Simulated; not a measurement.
**Run report: Ni, single-point calculation**

The run: single-point calculation of Ni (2 atoms in the cell). Method and program: DFT, PBE, PAW with the program's default frozen-core files, scalar-relativistic, spin-polarised.

It belongs to a series of runs on one base structure; here: bulk in the slab's orientation, PAW files. Figures and captions count atoms from 1; the log counts them from 0 in places.

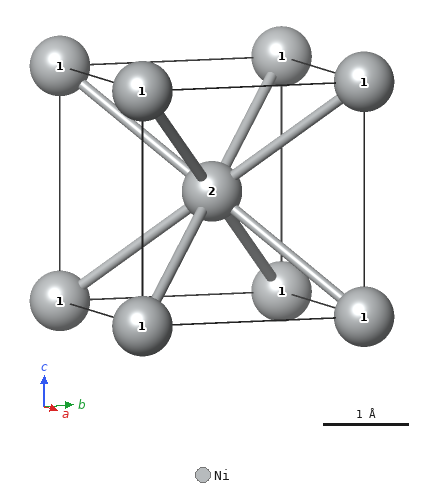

*The structure (ball-and-stick view of the cell of the calculation, seen slightly off an axis; atoms are numbered from 1 in the order of the input). An atom can appear more than once, as a periodic image.*

Near neighbours in the periodic cell (some may lie outside the picture): Ni has 8 Ni at 2.43 Å.

**Results in brief**

```tsv
quantity	value
outcome	converged
space group (tolerance 0.01 Å)	Im-3m (229)
electrons treated	36
free energy	−11679.2983 eV
Fermi energy	17.813 eV
net moment of the cell	1.10 μB
integrated absolute moment	1.23 μB
pressure	0.06 GPa
largest force (length of the vector)	under 0.001 eV/Å
hardware	2 threads of Arm Neoverse V1, 24 GiB of memory available, shared host
wall time	6.6 s (CPU time 13 s)
peak memory	0.39 GiB
```

**Input**
```yaml
crystal:
  lattice:
    - [2.8023174104, 0.0, 0.0]
    - [0.0, 2.8023174104, 0.0]
    - [0.0, 0.0, 2.8023174104]
  atoms:
    - { symbol: Ni, position: [0.0, 0.0, 0.0], spin: 1.0 }
    - { symbol: Ni, position: [0.5, 0.5, 0.5], spin: 1.0 }
magnetization:
  spin_polarized: true
kpoints:
  mp_grid: { grid: [15, 15, 15] }
scf:
  occupations: { method: fermi_dirac, width: 0.1 }
hamiltonian:
  xc: pbe
  pseudopotentials: { kind: paw }
output:
  forces: true
  stress: true
  eigenvalues: true
```

Command:
```bash
dft run input.yaml --threads 2 --pin off --max-ram 6144MiB --backend cpu --events-out ev --progress --plain --runs-dir out
```

**Output**
```
Engine: dft, aarch64-unknown-linux-gnu
Pseudopotentials: kind: paw
Pseudopotential: Ni, paw, valence charge 18, recommended cutoff 420 eV (normal), Ni.paw
Functional definition: PBE
  parameter kappa = 0.804
  parameter beta = 0.06672455060314922
  exchange = pbe_x(kappa = kappa, mu = beta*pi^2/3)
  correlation = pbe_c(beta = beta)
Crystal: 2 atoms, lattice volume = 22.007 Å³
Basis set: ecut = 420 eV, 437 PW (Γ), exchange–correlation on 40×40×40 points (8 copies of the dense FFT grid, shifted against one another)
Bands: 23, of which v1, the nominal top of the filled ones, is band 18 counted from 1 (17 counted from 0)
Symmetry: 96 space group operations
Space group: Im-3m (ITA 229), of the structure as read, at distance tolerance 2.8e-5 Å
Magnetic group: BNS 229.140 (UNI 1642), of the structure as read, at distance tolerance 2.8e-5 Å
k-points: 120 of 3375
Non-local potential: Ni, projectors of the file, l = 0: 3, l = 1: 2, l = 2: 3, l = 3: 1
PAW form: soft (Blöchl's): semilocal exchange-correlation on the pseudo side does not see the compensation charge
PAW one-centre angular grid: Ni, 590 points (default); XC on 64 Gauss nodes
Initial density: superposition of atomic densities (chi_scale 0.1, normalization cell)
Starting moments: Σ|m| = 2 μB on 2 of 2 sites
Initial wavefunctions: pseudopotential atomic-orbital guess
Functional: x = pbe(κ = 0.804, μ = 0.2195149727645171), c = pbe(β = 0.06672455060314922)
iter 1 solved again at ethr=2.17e-3 eV; its pass at ethr=3.10e-3 eV (dr2=7.80e-1 eV) is discarded
SCF iter   1: F=—  HF=-11677.546135 eV  |F-HF|=—  |Δ(HF+E_count)|=         —  Δρ=4.79e-2 (↑4.79e-2 ↓2.94e-2)  dr2=7.80e-1  dr2_m=3.93e-2  M=1.565 μB ∫|m|=1.638 μB  β_m=0.30  ethr=2.17e-3  ⟨swp⟩=1.0  Hψ=27396  notcnv=0
Mixer restart at iter 1: flushing history
preconditioner: auto → none  [metal: Δε(μ)=0.005 eV  Ē_g=9.305 eV  σ=0.100 eV  W_gap=0.01  n_scr=6 (ndim 8)  ℏωp=35.4 eV  f_vac=0.000  D(μ)=4.58/eV (n_scr^D=80)  sad-step TF]
SCF iter   2: F=—  HF=-11677.596771 eV  |F-HF|=—  |Δ(HF+E_count)|=   5.06e-2  Δρ=2.54e-2 (↑1.42e-2 ↓2.54e-2)  dr2=2.58e-2  dr2_m=6.01e-2  M=1.444 μB ∫|m|=1.535 μB  β_m=0.30  ethr=2.17e-3  ⟨swp⟩=2.0  Hψ=8584  notcnv=0
SCF iter   3: F=—  HF=-11678.151738 eV  |F-HF|=—  |Δ(HF+E_count)|=   5.55e-1  Δρ=2.94e-2 (↑1.09e-2 ↓2.94e-2)  dr2=5.06e-2  dr2_m=6.68e-2  M=1.364 μB ∫|m|=1.467 μB  β_m=0.16  ethr=7.16e-5  ⟨swp⟩=2.0  Hψ=10409  notcnv=0  defer=1
SCF iter   4: F=—  HF=-11678.727781 eV  |F-HF|=—  |Δ(HF+E_count)|=   5.76e-1  Δρ=2.11e-2 (↑1.13e-2 ↓2.11e-2)  dr2=1.45e-2  dr2_m=5.06e-2  M=1.288 μB ∫|m|=1.400 μB  β_m=0.47  ethr=7.16e-5  ⟨swp⟩=2.0  Hψ=10565  notcnv=0  defer=1
SCF iter   5: F=—  HF=-11679.171584 eV  |F-HF|=—  |Δ(HF+E_count)|=   4.44e-1  Δρ=1.03e-2 (↑5.34e-3 ↓1.03e-2)  dr2=2.97e-3  dr2_m=1.14e-2  M=1.193 μB ∫|m|=1.313 μB  β_m=0.82  ethr=4.01e-5  ⟨swp⟩=2.0  Hψ=10372  notcnv=0  defer=12
SCF iter   6: F=—  HF=-11679.298082 eV  |F-HF|=—  |Δ(HF+E_count)|=   1.26e-1  Δρ=6.41e-3 (↑4.67e-3 ↓6.41e-3)  dr2=1.48e-2  dr2_m=2.36e-4  M=1.092 μB ∫|m|=1.219 μB  β_m=0.91  ethr=8.25e-6  ⟨swp⟩=2.6  Hψ=12193  notcnv=0  defer=17
SCF iter   7: F=—  HF=-11679.298450 eV  |F-HF|=—  |Δ(HF+E_count)|=   3.68e-4  Δρ=2.74e-3 (↑1.29e-3 ↓2.74e-3)  dr2=1.97e-3  dr2_m=1.33e-4  M=1.099 μB ∫|m|=1.223 μB  β_m=0.94  ethr=8.25e-6  ⟨swp⟩=2.1  Hψ=8996  notcnv=0  defer=17
SCF iter   8: F=—  HF=-11679.298264 eV  |F-HF|=—  |Δ(HF+E_count)|=   1.86e-4  Δρ=5.01e-4 (↑1.05e-4 ↓5.01e-4)  dr2=2.75e-5  dr2_m=1.50e-5  M=1.103 μB ∫|m|=1.227 μB  β_m=0.97  ethr=5.46e-6  ⟨swp⟩=2.0  Hψ=7406  notcnv=0  defer=17
SCF iter   9: F=—  HF=-11679.298260 eV  |F-HF|=—  |Δ(HF+E_count)|=   4.12e-6  Δρ=1.14e-4 (↑1.14e-4 ↓1.03e-4)  dr2=6.26e-6  dr2_m=1.01e-8  M=1.104 μB ∫|m|=1.228 μB  β_m=0.99  ethr=7.65e-8  ⟨swp⟩=2.2  Hψ=8524  notcnv=0  defer=17
SCF iter  10: F=—  HF=-11679.298260 eV  |F-HF|=—  |Δ(HF+E_count)|=   2.33e-7  Δρ=6.32e-5 (↑4.04e-5 ↓6.32e-5)  dr2=1.40e-6  dr2_m=2.96e-8  M=1.104 μB ∫|m|=1.228 μB  β_m=0.99  ethr=1.74e-8  ⟨swp⟩=2.1  Hψ=6584  notcnv=0  defer=17
SCF iter  11: F=—  HF=-11679.298260 eV  |F-HF|=—  |Δ(HF+E_count)|=   2.06e-7  Δρ=4.22e-6 (↑2.31e-6 ↓4.22e-6)  dr2=5.29e-9  dr2_m=2.03e-10  M=1.104 μB ∫|m|=1.228 μB  β_m=1.00  ethr=3.90e-9  ⟨swp⟩=2.1  Hψ=7398  notcnv=0  defer=17
SCF iter  12: F=-11679.298260 eV  HF=-11679.298260 eV  |F-HF|=1.98e-9  |Δ(HF+E_count)|=  7.46e-10  Δρ=2.54e-6 (↑1.77e-6 ↓2.54e-6)  dr2=2.46e-9  dr2_m=3.71e-11  M=1.104 μB ∫|m|=1.228 μB  ethr=1.47e-11  ⟨swp⟩=2.4  Hψ=17777  notcnv=0
SCF 1 converged in 12 iterations: F = -11679.298260 eV  dr2 = 2.46e-9
  greatest PAW one-centre occupation: 1.001 electrons in one spin orbital (limit 2), on the Ni atom at site 1 (counted from 0), in its partial waves of l = 1
```

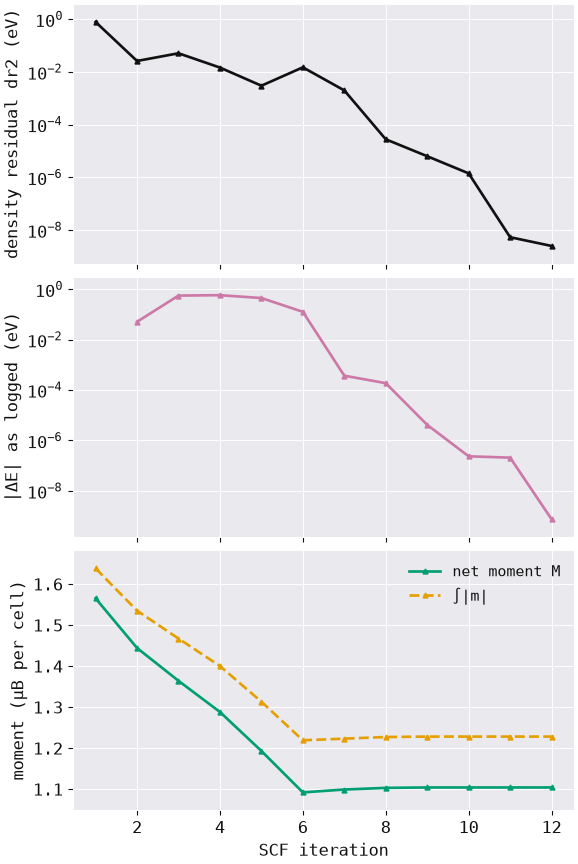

*Convergence of the self-consistent field: density residual dr2, size of the energy change and magnetic moment against the SCF iteration.*

The residual comes down, with one marked jump up, by a factor of about 5, at step 6. The net moment goes from 1.6 to 1.1 μB per cell.

```
the search or the solves at the SCF's close seem to have found levels that the self-consistency loop had missed (the run counts 1). By its estimate they hold under 1e-12 electrons; where the run keeps them, the occupations were computed again with them
SCF converged after 12 iterations
Magnetization: 1.1036 μB (18.5518 up, 17.4482 down)
Absolute magnetization: 1.2294 μB (∫|ρ↑−ρ↓|, with the PAW one-centre terms)
Spin contamination: 0.0115 ħ² per cell (⟨S²⟩ above its minimum at these occupations)
Per-site moments (μB) at R_I (Å): [(0.5810341726992004, 1.0010872025854518), (0.5810341726992004, 1.0010872025854518)]
Free energy (F): -11679.298260 eV
Harris-Foulkes:  -11679.298260 eV  (|F-HF|=1.98e-9)
Internal energy: -11679.178906 eV  (E = F + TS)
E sigma→0 (E₀):  -11679.238583 eV
Entropy (-TS):   -0.119354 eV (-59.677 meV/atom)
Fermi energy:    17.813292 eV
--- Per-component energies (eV) ---
  E_band       = -574.606800
  E_kinetic    = 564.309539
  E_local      = -6914.495092  (includes V_loc(G=0)·N_el)
  E_nonlocal   = 1273.099777
  E_hartree    = 2886.770121
  E_xc         = -169.229759
  E_vxc        = -218.199096  (∫ρ·V_xc dr)
  E_paw        = -3260.795692  (= ΣΔE_a)
  E_vpaw       = -1052.868590  (= ΣTr[D̂ρ^β])
  E_aug_tail   = 0.001037  (compensation charges beyond the density's cutoff)
  E_ewald      = -6058.838838
  E_smearing   = -0.119354  (= −TS)
  E_closure    = -0.000000  (closes the sum)
  Σ components = -11679.298260   (vs F -11679.298260, Δ=0.00e0)
--- Forces (eV/Å), atoms counted from 1 ---
  atom   1  Ni     0.00000000    -0.00000000    -0.00000000
  atom   2  Ni     0.00000000    -0.00000000     0.00000000
  max |Σ_I F_I| component: 7.86e-29 eV/Å
--- Stress (GPa, compression-positive) ---
        0.058245      -0.000000      -0.000000
        0.000000       0.058245       0.000000
        0.000000      -0.000000       0.058245
  P = ⅓ Tr σ = 0.0582 GPa (0.582 kbar)
--- Band table (eV; the first three rows and the last of 240) ---
  k-point 0 ↑: bands = ["-85.5941", "-85.5321", "-46.0173", "-46.0173", "-46.0173", "-45.8570", "-45.8570", "-45.8570", "8.8750", "13.6223", "13.6223", "15.5198", "15.5198", "15.5198", "16.8911", "16.8911", "17.5242", "17.5242", "17.5242", "27.4261", "27.4261", "27.4261", "33.2287"]
  k-point 1 ↑: bands = ["-85.5933", "-85.5327", "-46.0168", "-46.0154", "-46.0154", "-45.8601", "-45.8587", "-45.8587", "8.9665", "13.6521", "13.6581", "15.5192", "15.5192", "15.5413", "16.8570", "16.9045", "17.4606", "17.4606", "17.5020", "26.6980", "27.5888", "27.5888", "33.2624"]
  k-point 2 ↑: bands = ["-85.5911", "-85.5345", "-46.0153", "-46.0100", "-46.0100", "-45.8690", "-45.8636", "-45.8636", "9.2386", "13.7340", "13.7643", "15.5193", "15.5193", "15.6048", "16.7558", "16.9434", "17.2847", "17.2847", "17.4362", "25.1386", "28.0616", "28.0616", "33.3652"]
  k-point 119 ↓: bands = ["-84.8378", "-84.8378", "-45.2849", "-45.2736", "-45.2736", "-45.2503", "-45.2503", "-45.2390", "15.0207", "15.0997", "15.0997", "15.2041", "15.2041", "15.2198", "17.6101", "17.6101", "17.6103", "17.6103", "24.5901", "25.4707", "25.4707", "26.7787", "26.8131"]
```

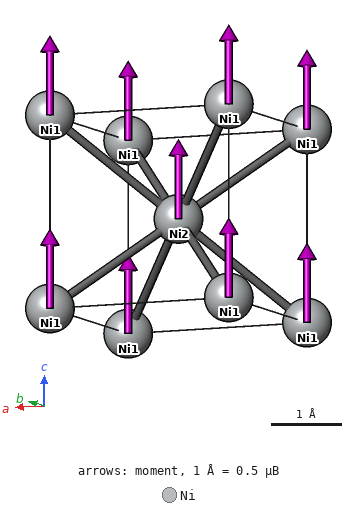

*Magnetic moments of the sites as pink arrows (ball-and-stick view of the cell of the calculation, seen at an oblique angle; atoms are numbered from 1 in the order of the input); small moments hardly show. The run is collinear, so the axis drawn is arbitrary.*

Site moments: Ni1, Ni2 (0.58 μB). They are counted near the atoms and needn't add up to the moment of the cell.
